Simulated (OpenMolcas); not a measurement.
# One shape, several levels: singlet SiH3O+

Wanted: a comparison of 6 runs (B3LYP/STO-3G, PBE/STO-3G, SVWN5/STO-3G, MP2/STO-3G, CISD/STO-3G, CCSD(T)/STO-3G) of singlet SiH3O+. 

Program for the calculation: OpenMolcas 26.06.

1 further run of the same task is left out (set aside as unsound or not needed).

## Step 1: The molecule

SiH3O+ has 5 atoms, charge +1, and is taken as a singlet. SMILES of the parent species: `O[SiH2]`. The shape is that of a GFN2-xTB optimisation. This is one conformer, not always the lowest. That shape belongs to the parent species and isn't relaxed for this state.

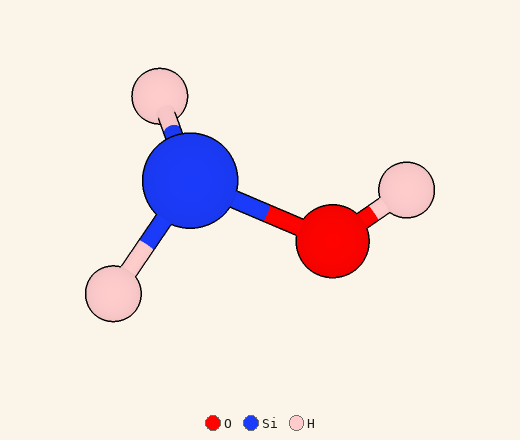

Viewed from a chosen angle; oxygen red, silicon blue, hydrogen pink.

## Step 2: A single-point energy at B3LYP/STO-3G (run 1)

File run.inp:

```
* H3OSi Kohn-Sham DFT

&GATEWAY
  BasLib = $CurrDir
  BasisSet
  O.STO-3G....
  O1 0.557310 -0.433760 0.798460 angstrom
  End of Basis
  BasisSet
  Si.STO-3G....
  Si2 0.001930 0.341950 -0.533940 angstrom
  End of Basis
  BasisSet
  H.STO-3G....
  H3 0.725690 -1.370660 0.814800 angstrom
  H4 -1.244820 -0.253580 -1.000760 angstrom
  H5 -0.040110 1.716040 -0.078560 angstrom
  End of Basis

&SEWARD
  GridInput
  Grid=UltraFine
  End of Grid

&SCF
  Charge = 1
  KSDFT = B3LYP
  Thresholds = 1e-10 1e-07 1e-07 1e-05
  PrOrbitals = 1 1
```

The basis set STO-3G is read from a file made from the Basis Set Exchange's data (not shown).

The run is started by

```
export MOLCAS_MEM=1860
pymolcas run.inp > run.log
```

Log:

```text
--- Start Module: gateway ---
[...]
--- Stop Module: gateway /rc=_RC_ALL_IS_WELL_ ---
--- Start Module: seward ---
[...]
      Basis functions           17
--- Stop Module: seward /rc=_RC_ALL_IS_WELL_ ---
--- Start Module: scf ---
[...]
       Convergence after  15 Iterations
[...]
::    Total KS-DFT energy                            -361.8353127396
[...]
      Total spin, S                                     0.0000000000
[...]
      Total electronic charge=   24.000000
      Total            charge=    1.000000
[...]
      Dipole Moment (debye):
      Origin of the operator (angstrom)=    0.1788    0.0579   -0.0518
                   X= -1.0418E-01               Y= -9.4168E-01               Z= -2.0911E+00           Total=  2.2957E+00
      Center of Charge (angstrom)
[...]
--- Stop Module: scf /rc=_RC_ALL_IS_WELL_ ---
[...]
```

Wall time 5.4 s (1 thread of Arm Neoverse V1, shared host); peak memory 0.37 GiB.

## Step 3: A single-point energy at PBE/STO-3G (run 2)

File run.inp:

```
&GATEWAY
BasLib = $CurrDir
BasisSet
O.STO-3G....
O1 0.557310 -0.433760 0.798460 angstrom
End of Basis
BasisSet
Si.STO-3G....
Si2 0.001930 0.341950 -0.533940 angstrom
End of Basis
BasisSet
H.STO-3G....
H3 0.725690 -1.370660 0.814800 angstrom
H4 -1.244820 -0.253580 -1.000760 angstrom
H5 -0.040110 1.716040 -0.078560 angstrom
End of Basis
&SEWARD
GridInput
Grid=UltraFine
End of Grid
&SCF
Charge = 1
KSDFT = PBE
Thresholds = 1e-10 1e-07 1e-07 1e-05
PrOrbitals = 1 1
```

The basis set STO-3G is read from a file made from the Basis Set Exchange's data (not shown).

The run is started by

```
export MOLCAS_MEM=1860
pymolcas run.inp > run.log
```

Log:

```text
--- Start Module: gateway ---
[...]
--- Stop Module: gateway /rc=_RC_ALL_IS_WELL_ ---
--- Start Module: seward ---
[...]
      Basis functions           17
--- Stop Module: seward /rc=_RC_ALL_IS_WELL_ ---
--- Start Module: scf ---
[...]
       Convergence after  18 Iterations
[...]
::    Total KS-DFT energy                            -361.5930479677
[...]
      Total spin, S                                     0.0000000000
[...]
      Total electronic charge=   24.000000
      Total            charge=    1.000000
[...]
      Dipole Moment (debye):
      Origin of the operator (angstrom)=    0.1788    0.0579   -0.0518
                   X= -1.0041E-01               Y= -1.0367E+00               Z= -1.8309E+00           Total=  2.1064E+00
      Center of Charge (angstrom)
[...]
--- Stop Module: scf /rc=_RC_ALL_IS_WELL_ ---
[...]
```

It took 5.7 s on 1 thread of Arm Neoverse V1, shared host; peak memory 0.37 GiB.

Runs 3 to 4 aren't shown in full; the table further down has their settings and results.

## Step 4: The energy at CISD/STO-3G (run 5)

File run.input:

```
&GATEWAY
BasLib=$CurrDir
BasisSet
O.STO-3G....
O1 0.557310 -0.433760 0.798460 angstrom
End of Basis
BasisSet
Si.STO-3G....
Si2 0.001930 0.341950 -0.533940 angstrom
End of Basis
BasisSet
H.STO-3G....
H3 0.725690 -1.370660 0.814800 angstrom
H4 -1.244820 -0.253580 -1.000760 angstrom
H5 -0.040110 1.716040 -0.078560 angstrom
End of Basis
&SEWARD
&SCF
Charge=1
Thresholds=1e-10 1e-07 1e-07 1e-05
PrOrbitals=1 1
&MOTRA
Frozen=6
&GUGA
Electrons=12
Spin=1
Inactive=6
Active=0
CIAll=1
&CPF
SDCI
```

The basis set STO-3G is read from a file made from the Basis Set Exchange's data (not shown).

The run is started by

```
export MOLCAS_MEM=1860
pymolcas run.input > run.log
```

Log:

```text
--- Start Module: gateway ---
[...]
--- Stop Module: gateway /rc=_RC_ALL_IS_WELL_ ---
[...]
      Basis functions           17
[...]
       Convergence after  17 Iterations
[...]
::    Total SCF energy                               -360.9362229934
[...]
      Total spin, S                                     0.0000000000
[...]
      *** WARNING: Default frozen orbitals is overwritten by user input.
      *** Default values:   3
[...]
--- Start Module: guga ---
[...]
--- Stop Module: guga /rc=_RC_ALL_IS_WELL_ ---
--- Start Module: cpf ---
[...]
      Active orbitals                            0       0
[...]
      Spin quantum number                      0.0
[...]
     FINAL CI ENERGY          -361.05382839
     FINAL CORRELATION ENERGY   -0.11760540  REFERENCE ENERGY    -360.93622299
[...]
     REL. CI ENERGY           -361.05382839
[...]
      Total electronic charge=   24.000000
      Total            charge=    1.000000
[...]
      Dipole Moment (debye):
      Origin of the operator (angstrom)=    0.1788    0.0579   -0.0518
                   X=  2.9174E-02               Y= -1.0482E+00               Z= -1.8707E+00           Total=  2.1446E+00
      Quadrupole Moment (debye*angstrom):
[...]
--- Stop Module: cpf /rc=_RC_ALL_IS_WELL_ ---
[...]
```

It took 1.8 s on 1 thread of Arm Neoverse V1, shared host; peak memory 0.37 GiB.

## Step 5: The energy at CCSD(T)/STO-3G (run 6)

File run.inp:

```
&GATEWAY
 BasLib
 $CurrDir
 BasisSet
 O.STO-3G....
 O1 0.557310 -0.433760 0.798460 angstrom
 End of Basis
 BasisSet
 Si.STO-3G....
 Si2 0.001930 0.341950 -0.533940 angstrom
 End of Basis
 BasisSet
 H.STO-3G....
 H3 0.725690 -1.370660 0.814800 angstrom
 H4 -1.244820 -0.253580 -1.000760 angstrom
 H5 -0.040110 1.716040 -0.078560 angstrom
 End of Basis

&SEWARD

&SCF
 Charge
 1
 Thresholds
 1e-10 1e-07 1e-07 1e-05
 PrOrbitals
 1 1

&RASSCF
 FileOrb
 $Project.ScfOrb
 Spin
 1
 Nactel
 0 0 0
 Inactive
 12
 Ras2
 0
 OutOrbitals
 Canonical
 OrbListing
 Nothing

&MOTRA
 JobIph
 Frozen
 6

&CCSDT
 CCT
 Triples
 2
 Iterations
 80
 Accuracy
 1e-08
 Extrapolation
 5 4
```

The basis set STO-3G is read from a file made from the Basis Set Exchange's data (not shown).

The run is started by

```
export MOLCAS_MEM=1860
pymolcas run.inp > run.log
```

Log:

```text
--- Start Module: gateway ---
[...]
--- Stop Module: gateway /rc=_RC_ALL_IS_WELL_ ---
[...]
      Basis functions           17
[...]
       Convergence after  17 Iterations
[...]
::    Total SCF energy                               -360.9362229934
[...]
      Total spin, S                                     0.0000000000
[...]
      Number of active orbitals                  0
[...]
      Spin quantum number                      0.0
[...]
      Active orbitals                            0
[...]
      Number of CSFs                             1
[...]
      Number of root(s) required                 1
[...]
      Convergence after  4 iterations
[...]
      Natural orbitals and occupation numbers for root  1
      ************************************************************************************************************************
      *                                                    Final results                                                     *
      ************************************************************************************************************************
[...]
::    RASSCF root number  1 Total energy:   -360.93622299
[...]
      Total electronic charge=   24.000000
      Total            charge=    1.000000
[...]
      Dipole Moment (debye):
      Origin of the operator (angstrom)=    0.1788    0.0579   -0.0518
                   X= -1.6119E-01               Y= -4.8245E-01               Z= -3.0808E+00           Total=  3.1225E+00
      Center of Charge (angstrom)
[...]
--- Start Module: motra ---
[...]
      *** WARNING: Default frozen orbitals is overwritten by user input.
      *** Default values:   3
[...]
--- Stop Module: motra /rc=_RC_ALL_IS_WELL_ ---
--- Start Module: ccsdt ---
[...]
      Convergence after                    24  Iterations
      Total energy (diff) :    -361.05968048      -0.00000001
[...]
 METHOD                       : CCSD+T(CCSD)+<T3(1)WT1> = CCSD(T)
[...]
       CCSD     =      -361.0596804764766
[...]
--- Stop Module: ccsdt /rc=_RC_ALL_IS_WELL_ ---
[...]
```

Wall time 2.2 s (1 thread of Arm Neoverse V1, shared host); peak memory 0.37 GiB.

## Step 6: Overview of the runs

| run | level | integration grid | frozen core orbitals | energy (Eh) | HOMO energy (eV) | LUMO energy (eV) | HOMO–LUMO gap (eV) | wall time |
| --- | --- | --- | --- | --- | --- | --- | --- | --- |
| 1 | B3LYP/STO-3G | UltraFine | – | -361.835313 | -13.85 | -8.72 | 5.12 | 5.4 s |
| 2 | PBE/STO-3G | UltraFine | – | -361.593048 | -12.39 | -9.42 | 2.97 | 5.7 s |
| 3 | SVWN5/STO-3G | UltraFine | – | -360.078835 | -12.27 | -9.38 | 2.89 | 5.4 s |
| 4 | MP2/STO-3G | – | 6 | -361.032023 | -18.19 | -4.51 | 13.68 | 1.6 s |
| 5 | CISD/STO-3G | – | 6 | -361.053828 | -18.19 | -4.51 | 13.68 | 1.8 s |
| 6 | CCSD(T)/STO-3G | – | 6 | -361.066857 | -18.19 | -4.51 | 13.68 | 2.2 s |

## Step 7: What came out

| quantity | value |
| --- | --- |
| run 6: total energy | -361.06686 Eh |
| run 6: HOMO energy (Hartree–Fock orbitals) | -18.19 eV |
| run 6: LUMO energy (Hartree–Fock orbitals) | -4.51 eV |
| run 6: HOMO–LUMO gap (Hartree–Fock orbitals) | 13.68 eV |
| run 6: correlation energy (6 core orbitals frozen) | -130.6 mEh |
| run 6: (T) correction | -7.18 mEh |

In words: Over runs 1, 2, 3 the HOMO–LUMO gap runs from 2.89 eV (SVWN5/STO-3G) to 5.12 eV (B3LYP/STO-3G). Totals of different functionals can't be ranked against each other. In runs 1, 2, 3, 4, 5, 6 the basis is minimal, so the values are rough. All runs together took 22 s, the longest 5.7 s.
